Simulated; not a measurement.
**C₂H₇AlS: density, localisation and related maps**

The calculation's input:

```
crystal:
  periodic: [false, false, false]
  atoms:
    - {symbol: Al, position_ang: [-0.974496, 1.013886, 0.233299]}
    - {symbol: C, position_ang: [0.539792, -0.168557, -0.137894]}
    - {symbol: C, position_ang: [0.251232, -1.664508, -0.012961]}
    - {symbol: S, position_ang: [-0.737068, 3.185567, 0.085389]}
    - {symbol: H, position_ang: [0.557641, 3.112601, -0.269038]}
    - {symbol: H, position_ang: [-2.420822, 0.519682, 0.650266]}
    - {symbol: H, position_ang: [0.908402, 0.066831, -1.144657]}
    - {symbol: H, position_ang: [1.359816, 0.119508, 0.532563]}
    - {symbol: H, position_ang: [-0.537648, -1.983527, -0.699343]}
    - {symbol: H, position_ang: [-0.081609, -1.929917, 0.994007]}
    - {symbol: H, position_ang: [1.134660, -2.271566, -0.231729]}
basis:
  gaussian: {orbitals: def2-TZVPP}
hamiltonian: {xc: pbe0, dispersion: d4}
output: {orbitals: {seedname: orbitals}}
```

Launched as:

```sh
dft run in.yaml --threads 4 --pin off --events-out ev --progress --plain --max-ram 9574MiB
```

The reactant side of a reaction path; geometry: PBE0-D4/def2-TZVP.

Theory: RKS PBE0-D4/def2-TZVPP.

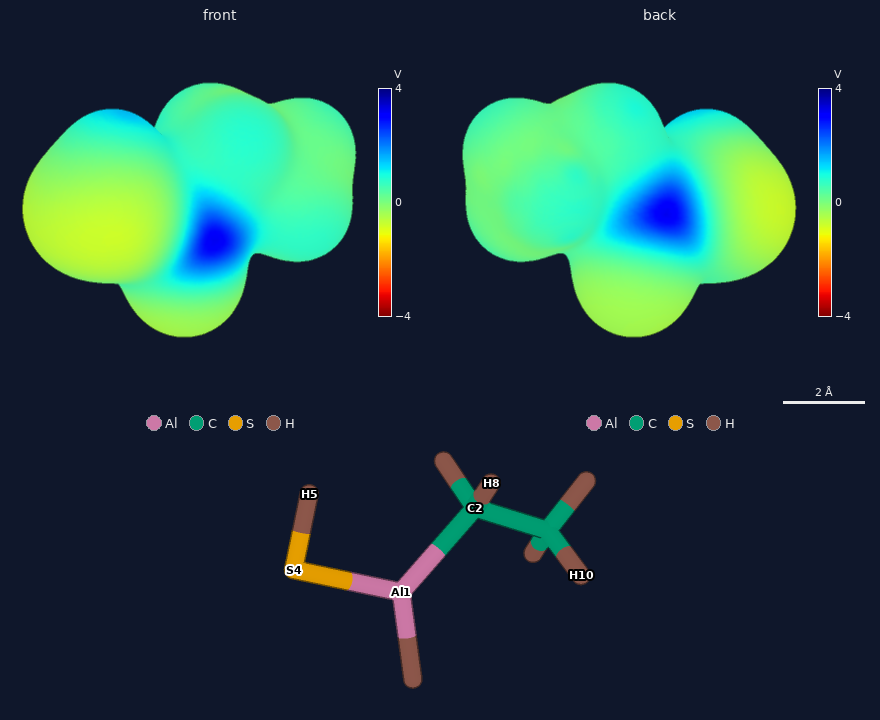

Figure 1. The electrostatic potential painted on the density surface at 0.002 e/bohr³, seen from the front and from behind; the colour scale runs from red (negative) to blue (positive). The bare structure is drawn below in the same view.

> Where is the surface potential most negative and most positive?

The most negative region (about −0.8 V) lies over S4, the most positive (about +3.1 V) over Al1.

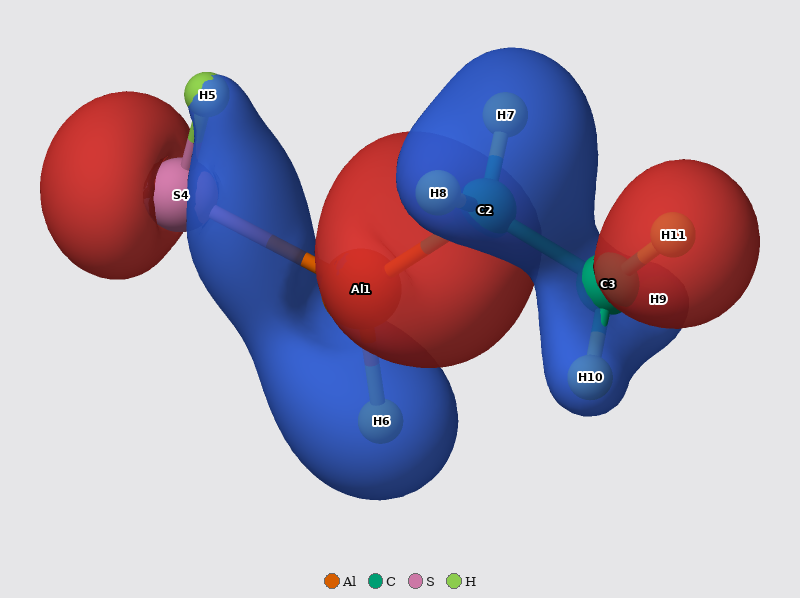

Figure 2. The HOMO−1 at ±0.08 Å⁻³ᐟ² (blue and red are the two phases), seen at a tilt.

> Where does this orbital lie, and at what energy?

Its weight (Hirshfeld) is mainly on C2 (about 35 %), Al1 (about 20 %), S4 (about 15 %), C3 (about 10 %) and H6 (about 5 %). Its energy is −7.72 eV.

Run time: the PBE0-D4/def2-TZVPP run behind this (11 atoms in its input) took 6 s of wall time on 4 threads of Intel Xeon at 2.5 GHz. The host was shared with other jobs. The program was a development build.
